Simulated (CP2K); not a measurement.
**C2H6Si (SMILES C[Si]C): PM6**

What is the vertical ionisation energy of C2H6Si at PM6? 

Program for the calculation: CP2K 2026.2.

1 further run of the same task is left out (set aside as unsound or not needed). Runs told in other sessions of the task aren't counted.

## (1) The structure to begin with

C2H6Si: 9 atoms, total charge 0, spin state singlet. SMILES: `C[Si]C`. The shape is that of a PBE0-D4/def2-TZVP optimisation.

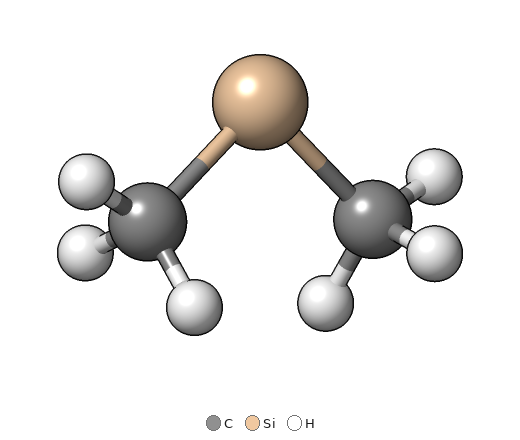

Viewed from a chosen angle; carbon grey, silicon light orange, hydrogen white.

## (2) A single-point energy at PM6

The input, job.inp:

```
&GLOBAL
    PROJECT job
    RUN_TYPE ENERGY
    PRINT_LEVEL MEDIUM
&END GLOBAL

&FORCE_EVAL
    METHOD QS
    &DFT
        # Quickstep
        &QS
            METHOD PM6
            EPS_DEFAULT 1.0E-10
            &SE
                &COULOMB
                    CUTOFF [angstrom] 50
                    RC_RANGE [angstrom] 0
                &END COULOMB
                &EXCHANGE
                    CUTOFF [angstrom] 50
                    RC_RANGE [angstrom] 0
                &END EXCHANGE
            &END SE
        &END QS
        # no periodic images
        &POISSON
            PERIODIC NONE
            POISSON_SOLVER ANALYTIC
        &END POISSON
        &SCF
            SCF_GUESS ATOMIC
            EPS_SCF 1.0E-06
            MAX_SCF 100
            ADDED_MOS 2
            &DIAGONALIZATION
                ALGORITHM STANDARD
            &END DIAGONALIZATION
            &MIXING
                METHOD DIRECT_P_MIXING
                ALPHA 0.4
            &END MIXING
        &END SCF
        &PRINT
            &MOMENTS
                PERIODIC F
                REFERENCE COM
                MAX_MOMENT 1
            &END MOMENTS
            &MO ON
                ENERGIES T
                OCCUPATION_NUMBERS T
                NDIGITS 6
                &EACH
                    QS_SCF 0
                &END EACH
                ADD_LAST NUMERIC
            &END MO
            &HIRSHFELD OFF
            &END HIRSHFELD
        &END PRINT
    &END DFT
    &SUBSYS
        &CELL
            ABC 12.5 13.9 13
            PERIODIC NONE
        &END CELL
        &COORD
            C     -0.527400     1.047300    -0.805300
            Si     0.896800    -0.199700    -0.912800
            C      0.601900    -1.069400     0.746000
            H     -1.430700     0.480400    -1.082200
            H     -0.439700     1.875000    -1.511000
            H     -0.703500     1.436700     0.202600
            H     -0.455600    -1.193000     1.001000
            H      1.117900    -2.026600     0.837300
            H      1.028800    -0.397000     1.507100
        &END COORD
        &TOPOLOGY
            &CENTER_COORDINATES
            &END CENTER_COORDINATES
        &END TOPOLOGY
    &END SUBSYS
&END FORCE_EVAL
```

Launch:

```
$ OMP_NUM_THREADS=1 cp2k.psmp -i job.inp > job.out 2>&1
```

Log:

```text
CP2K| version string:                                       CP2K version 2026.2
 CP2K| Input file name                                                   job.inp

 GLOBAL| Basis set file name                                           BASIS_SET
 GLOBAL| Potential file name                                           POTENTIAL
 GLOBAL| Coordinate file name                                      __STD_INPUT__
 GLOBAL| Method name                                                        CP2K
 GLOBAL| Project name                                                        job
 GLOBAL| Run type                                                         ENERGY
 GLOBAL| FFT library                                                       FFTW3
 GLOBAL| Diagonalization library                                       ScaLAPACK
 GLOBAL| Global print level                                               MEDIUM
 GLOBAL| Total number of message passing processes                             1
 GLOBAL| Number of threads for this process                                    1
 GLOBAL| CPU model name                                                  UNKNOWN

 CELL| Volume [angstrom^3]:                                          2258.750000
 CELL| Vector a [angstrom]:      12.500     0.000     0.000   |a| =    12.500000
 CELL| Vector b [angstrom]:       0.000    13.900     0.000   |b| =    13.900000
 CELL| Vector c [angstrom]:       0.000     0.000    13.000   |c| =    13.000000
 CELL| Angle (b,c), alpha [degree]:                                    90.000000
 CELL| Angle (a,c), beta  [degree]:                                    90.000000
 CELL| Angle (a,b), gamma [degree]:                                    90.000000
 CELL| Numerically orthorhombic:                                             YES
 CELL| Periodicity                                                          NONE

 GENERATE|  Preliminary Number of Bonds generated:                             0
 GENERATE|  Achieved consistency in connectivity generation.

                                   2008 - 2015

 SEMIEMPIRICAL|                             Coulomb Integral cutoff/taper values
 SEMIEMPIRICAL| Cutoff [a.u.]                                             94.486
 SEMIEMPIRICAL| Taper  [a.u.]                                             94.486
 SEMIEMPIRICAL| Range  [a.u.]                                              0.000

 SEMIEMPIRICAL|                            Exchange Integral cutoff/taper values
 SEMIEMPIRICAL| Cutoff [a.u.]                                             94.486
 SEMIEMPIRICAL| Taper  [a.u.]                                             94.486
 SEMIEMPIRICAL| Range  [a.u.]                                              0.000

 ATOMIC KIND INFORMATION

  1. Atomic kind: C                                     Number of atoms:       2

     Orbital Basis Set                                             Carbon_STO-6G

       Number of orbital shell sets:                                           2
       Number of orbital shells:                                               2
       Number of primitive Cartesian functions:                               12
       Number of Cartesian basis functions:                                    4
       Number of spherical basis functions:                                    4
       Norm type:                                                              2

     AE Potential information for                                         Carbon
       Gaussian exponent of the core charge distribution:               3.373250
       Electronic configuration (s p d ...):                       2   2   0   0

  2. Atomic kind: Si                                    Number of atoms:       1

     Orbital Basis Set                                            Silicon_STO-6G

       Number of orbital shell sets:                                           3
       Number of orbital shells:                                               3
       Number of primitive Cartesian functions:                               18
       Number of Cartesian basis functions:                                   10
       Number of spherical basis functions:                                    9
       Norm type:                                                              2

     AE Potential information for                                        Silicon
       Gaussian exponent of the core charge distribution:               1.623245
       Electronic configuration (s p d ...):                       2   2   0   0

  3. Atomic kind: H                                     Number of atoms:       6

     Orbital Basis Set                                           Hydrogen_STO-6G

       Number of orbital shell sets:                                           1
       Number of orbital shells:                                               1
       Number of primitive Cartesian functions:                                6
       Number of Cartesian basis functions:                                    1
       Number of spherical basis functions:                                    1
       Norm type:                                                              2

     AE Potential information for                                       Hydrogen
       Gaussian exponent of the core charge distribution:              12.500000
       Electronic configuration (s p d ...):                       1   0   0   0

 MOLECULE KIND INFORMATION

 All atoms are their own molecule, skipping detailed information

 TOTAL NUMBERS AND MAXIMUM NUMBERS

  Total number of            - Atomic kinds:                                   3
                             - Atoms:                                          9
                             - Shell sets:                                    13
                             - Shells:                                        13
                             - Primitive Cartesian functions:                 78
                             - Cartesian basis functions:                     24
                             - Spherical basis functions:                     23

  Maximum angular momentum of the orbital basis functions:                     2

 MODULE QUICKSTEP: ATOMIC COORDINATES IN ANGSTROM

   Atom Kind Element         X             Y             Z       Z(eff)     Mass
      1    1 C     6      5.879000      8.073100      5.696650   4.0000  12.0107
      2    2 Si   14      7.303200      6.826100      5.589150   4.0000  28.0855
      3    1 C     6      7.008300      5.956400      7.247950   4.0000  12.0107
      4    3 H     1      4.975700      7.506200      5.419750   1.0000   1.0079
      5    3 H     1      5.966700      8.900800      4.990950   1.0000   1.0079
      6    3 H     1      5.702900      8.462500      6.704550   1.0000   1.0079
      7    3 H     1      5.950800      5.832800      7.502950   1.0000   1.0079
      8    3 H     1      7.524300      4.999200      7.339250   1.0000   1.0079
      9    3 H     1      7.435200      6.628800      8.009050   1.0000   1.0079

 SCF PARAMETERS         Density guess:                                    ATOMIC
                        --------------------------------------------------------
                        max_scf:                                             100
                        max_scf_history:                                       0
                        max_diis:                                              4
                        --------------------------------------------------------
                        eps_scf:                                        1.00E-06
                        eps_scf_history:                                0.00E+00
                        eps_diis:                                       1.00E-01
                        eps_eigval:                                     1.00E-05
                        --------------------------------------------------------
                        level_shift [a.u.]:                             0.000000
                        added MOs                                         2    0
                        --------------------------------------------------------
                        Mixing method:                           DIRECT_P_MIXING
                        --------------------------------------------------------
                        No outer SCF

 PW_GRID| Information for grid number                                          1
 PW_GRID| Cutoff [a.u.]                                                      1.0
 PW_GRID| spherical cutoff:                                                   NO
 PW_GRID|   Bounds   1             -6       5                Points:          12
 PW_GRID|   Bounds   2             -6       5                Points:          12
 PW_GRID|   Bounds   3             -6       5                Points:          12
 PW_GRID| Volume element (a.u.^3)   8.821         Volume (a.u.^3)     15242.8007
 PW_GRID| Grid span                                                    FULLSPACE

 POISSON| Solver                                                        ANALYTIC
 POISSON| Periodicity                                                       NONE

 Extrapolation method: initial_guess

 Number of electrons:                                                         18
 Number of occupied orbitals:                                                  9
 Number of molecular orbitals:                                                11

 Number of orbital functions:                                                 23
 Number of independent orbital functions:                                     23

 SCF WAVEFUNCTION OPTIMIZATION

  Step     Update method      Time    Convergence         Total energy    Change
  ------------------------------------------------------------------------------
     1 P_Mix/Diag. 0.40E+00    0.0     0.89607207        -9.6017006778 -9.60E+00
     2 P_Mix/Diag. 0.40E+00    0.0     0.48243318       -11.2323302735 -1.63E+00
     3 P_Mix/Diag. 0.40E+00    0.0     0.29138247       -12.4454103558 -1.21E+00
     4 P_Mix/Diag. 0.40E+00    0.0     0.17600502       -13.2604109247 -8.15E-01
     5 P_Mix/Diag. 0.40E+00    0.0     0.10638676       -13.7818736996 -5.21E-01
     6 P_Mix/Diag. 0.40E+00    0.0     0.06437886       -14.1069708359 -3.25E-01
     7 DIIS/Diag.  0.27E-02    0.0     0.05349983       -14.3067149198 -2.00E-01
     8 DIIS/Diag.  0.46E-03    0.0     0.00484052       -14.6145576870 -3.08E-01
     9 DIIS/Diag.  0.12E-02    0.0     0.00351610       -14.6145243630  3.33E-05
    10 DIIS/Diag.  0.16E-02    0.0     0.00521479       -14.6145358183 -1.15E-05
    11 DIIS/Diag.  0.20E-03    0.0     0.00089197       -14.6145663703 -3.06E-05
    12 DIIS/Diag.  0.59E-04    0.0     0.00015708       -14.6145676746 -1.30E-06
    13 DIIS/Diag.  0.27E-04    0.0     0.00014635       -14.6145677151 -4.04E-08
    14 DIIS/Diag.  0.55E-05    0.0     0.00004095       -14.6145677325 -1.75E-08
    15 DIIS/Diag.  0.15E-05    0.0     0.00000857       -14.6145677337 -1.16E-09
    16 DIIS/Diag.  0.40E-06    0.0     0.00000205       -14.6145677338 -7.85E-11
    17 DIIS/Diag.  0.21E-06    0.0     0.00000049       -14.6145677338 -8.01E-12

  *** SCF run converged in    17 steps ***

  Core-core repulsion energy [eV]:                            802.76857191959800
  Core Hamiltonian energy [eV]:                              -633.74090683976374
  Two-electron integral energy [eV]:                        -1133.42055516317441
  Electronic energy [eV]:                                   -1200.45118442135094

  Total energy [eV]:                                         -397.68261250175300

  Atomic reference energy [eV]:                               399.39053103922043
  Heat of formation [kcal/mol]:                                39.38554024676267

 MO| EIGENVALUES AND OCCUPATION NUMBERS
 MO|
 MO|  Index      Eigenvalue [a.u.]        Eigenvalue [eV]             Occupation
 MO|      1              -0.929531             -25.293834               2.000000
 MO|      2              -0.875526             -23.824277               2.000000
 MO|      3              -0.531675             -14.467624               2.000000
 MO|      4              -0.513099             -13.962140               2.000000
 MO|      5              -0.508305             -13.831673               2.000000
 MO|      6              -0.485016             -13.197968               2.000000
 MO|      7              -0.480791             -13.083000               2.000000
 MO|      8              -0.381225             -10.373654               2.000000
 MO|      9              -0.270310              -7.355506               2.000000
 MO|     10              -0.041282              -1.123340               0.000000
 MO|     11               0.012960               0.352652               0.000000
 MO| Sum:                                                              18.000000
 MO| E(Fermi):           -0.270310 a.u.         -7.355506 eV
 MO| Band gap:            0.229028 a.u.          6.232166 eV

 POPULATION ANALYSIS

  # Atom   Element   Kind        Atomic population                    Net charge
       1      C         1                 4.755821                     -0.755821
       3      C         1                 4.755875                     -0.755875
       2      Si        2                 3.600358                      0.399642
       4      H         3                 0.813948                      0.186052
       5      H         3                 0.815393                      0.184607
       6      H         3                 0.814652                      0.185348
       7      H         3                 0.814619                      0.185381
       8      H         3                 0.815402                      0.184598
       9      H         3                 0.813933                      0.186067
 # Total charge                          18.000000                      0.000000

 SE_DIPOLE| Dipole type                                             non-periodic
 SE_DIPOLE| Moment [a.u.]           0.37216594      -0.08138851      -0.38087250
 SE_DIPOLE| Moment [Debye]          0.94595137      -0.20686893      -0.96808125
 SE_DIPOLE| Derivative [a.u.]       0.00000000       0.00000000       0.00000000

 ENERGY| Total FORCE_EVAL ( QS ) energy [hartree]            -14.614567733788210

 MEMORY| Estimated peak process memory [MiB]                                 138

 -------------------------------------------------------------------------------
 ----                             MULTIGRID INFO                            ----
 -------------------------------------------------------------------------------
 total grid count     :          1332              cutoff [a.u.]            1.00

 -------------------------------------------------------------------------------
 -                                                                             -
 -                                T I M I N G                                  -
 -                                                                             -
 -------------------------------------------------------------------------------
 SUBROUTINE                       CALLS  ASD         SELF TIME        TOTAL TIME
                                MAXIMUM       AVERAGE  MAXIMUM  AVERAGE  MAXIMUM
 CP2K                                 1  1.0    0.003    0.003    0.033    0.033
 qs_energies                          1  2.0    0.000    0.000    0.027    0.027
 scf_env_do_scf                       1  3.0    0.000    0.000    0.025    0.025
 scf_env_do_scf_inner_loop           17  4.0    0.001    0.001    0.025    0.025
 qs_scf_new_mos                      17  5.0    0.000    0.000    0.017    0.017
 calculate_dm_sparse                 17  6.0    0.000    0.000    0.010    0.010
 cp_dbcsr_plus_fm_fm_t               17  7.0    0.000    0.000    0.010    0.010
 dbcsr_multiply_generic              17  8.0    0.001    0.001    0.008    0.008
 qs_ks_update_qs_env                 17  5.0    0.000    0.000    0.006    0.006
 rebuild_ks_matrix                   17  6.0    0.000    0.000    0.005    0.005
 build_se_fock_matrix                17  7.0    0.000    0.000    0.005    0.005
 make_m2s                            34  9.0    0.000    0.000    0.004    0.004
 build_fock_matrix_coulomb           17  8.0    0.001    0.001    0.004    0.004
 qs_init_subsys                       1  2.0    0.001    0.001    0.003    0.003
 dbcsr_finalize                     302 10.2    0.001    0.001    0.003    0.003
 -------------------------------------------------------------------------------

 -------------------------------------------------------------------------------
```

Wall time 0.27 s (1 thread of Arm Neoverse V1, shared host).

(Part 1 of 2 ends here.)
